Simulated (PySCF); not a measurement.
# Run report: B2NH5, NMR shielding calculation

- system: B2NH5, SMILES BNB
- method: GIAO PBE0/pcSseg-1 NMR shielding, non-relativistic, gas phase (PySCF 2.14.0)

The geometry comes from this level: PBE0-D3(BJ)/ma-def2-SVP. Figures and captions count atoms from 1; the log counts them from 0 in places.

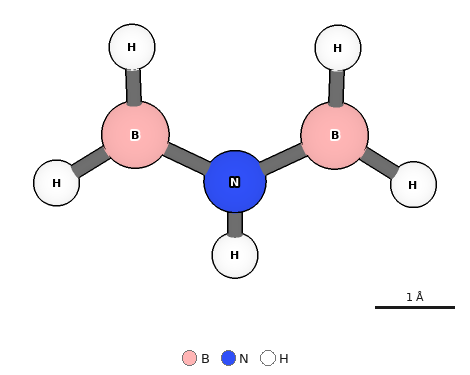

The input geometry (ball-and-stick view, seen at a tilt). Bond lengths as drawn: B–H 1.21 Å, B–N 1.42 Å and H–N 1.02 Å.

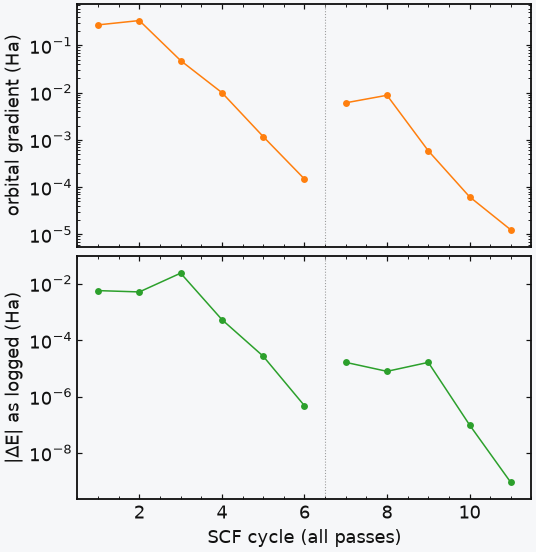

Convergence of the self-consistent field: orbital gradient and size of the energy change against the SCF cycle. The dotted line marks the change from a coarse to the final integration grid. The first 6 cycles use a coarse grid, the final grid takes over at cycle 7, and the field converges after 11 cycles in all.

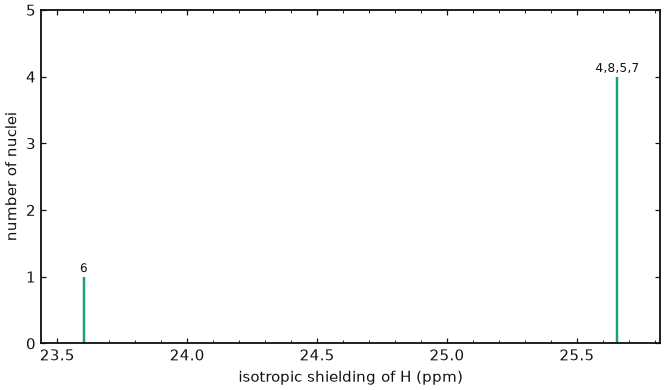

Isotropic shieldings of the hydrogen nuclei in this fixed geometry, labelled by atom number; shielding grows to the right, so chemical shift grows to the left. The least shielded is H6 (23.6 ppm), the most shielded H7 (25.7 ppm).

These pictures come from the run below.

**Input**
```
{"job": {"kind": "nmr", "xc": "PBE0", "basis": "pcSseg-1", "pop": false}, "charge": 0, "multiplicity": 1}
B      1.270480     0.106974     0.121763
N     -0.028783    -0.467635     0.137760
B     -1.246074     0.194909    -0.174800
H      2.222887    -0.576129     0.417040
H      1.390502     1.266944    -0.187002
H     -0.094043    -1.446991     0.402061
H     -1.210887     1.358240    -0.492117
H     -2.285540    -0.418966    -0.115861
```

The first line tells a small driver script what to run in PySCF; the rest is the geometry in Å.

Command:
```bash
OMP_NUM_THREADS=1 python <driver script> task.json out
```

**Log**
```
coarse grid: 6336 points
cycle   1  E = -107.3106956864  dE = -5.655e-03  |g| = 2.709e-01  |ddm| = 2.179e+00
cycle   2  E = -107.3056152916  dE =  5.080e-03  |g| = 3.344e-01  |ddm| = 4.024e-01
cycle   3  E = -107.3290862958  dE = -2.347e-02  |g| = 4.752e-02  |ddm| = 2.124e-01
cycle   4  E = -107.3296188931  dE = -5.326e-04  |g| = 9.971e-03  |ddm| = 4.142e-02
cycle   5  E = -107.3296458440  dE = -2.695e-05  |g| = 1.171e-03  |ddm| = 9.505e-03
cycle   6  E = -107.3296463208  dE = -4.768e-07  |g| = 1.479e-04  |ddm| = 1.918e-03
final grid: 60272 points
cycle   7  E = -107.3432224778  dE = -1.632e-05  |g| = 6.068e-03  |ddm| = 1.268e-02
cycle   8  E = -107.3432146309  dE =  7.847e-06  |g| = 8.760e-03  |ddm| = 9.113e-03
cycle   9  E = -107.3432309247  dE = -1.629e-05  |g| = 5.852e-04  |ddm| = 5.005e-03
cycle  10  E = -107.3432310243  dE = -9.955e-08  |g| = 6.219e-05  |ddm| = 5.389e-04
cycle  11  E = -107.3432310252  dE = -9.126e-10  |g| = 1.239e-05  |ddm| = 5.818e-05
converged SCF energy = -107.3432310252

GIAO shielding tensors (ppm)
atom      isotropic    diamagn.    paramagn.     s11        s22        s33       span
  0 B       47.239     195.559    -148.320      2.672     26.397    112.649    109.977
  1 N       67.827     320.712    -252.885   -104.670     63.310    244.842    349.511
  2 B       47.244     195.569    -148.325      2.679     26.401    112.652    109.973
  3 H       25.650      29.104      -3.454     23.958     26.298     26.694      2.736
  4 H       25.662      29.982      -4.320     23.727     26.418     26.841      3.113
  5 H       23.603      30.966      -7.363     21.361     24.718     24.729      3.368
  6 H       25.662      29.988      -4.326     23.728     26.417     26.842      3.114
  7 H       25.650      29.112      -3.462     23.959     26.298     26.694      2.735
```

**Key numbers**

- outcome: converged
- total energy: −107.343231 hartree
- HOMO: −9.19 eV
- LUMO: −1.37 eV
- dipole moment: 1.27 D
- isotropic shielding, B: 47.2 ppm
- isotropic shielding, N: 67.8 ppm
- isotropic shielding, H: 23.6 to 25.7 ppm
- hardware: 1 CPU thread, shared host
- wall time: 1.7 s
- peak memory: 0.38 GiB

Hardware used: one thread of Arm Neoverse V2. The machine was shared with other jobs.
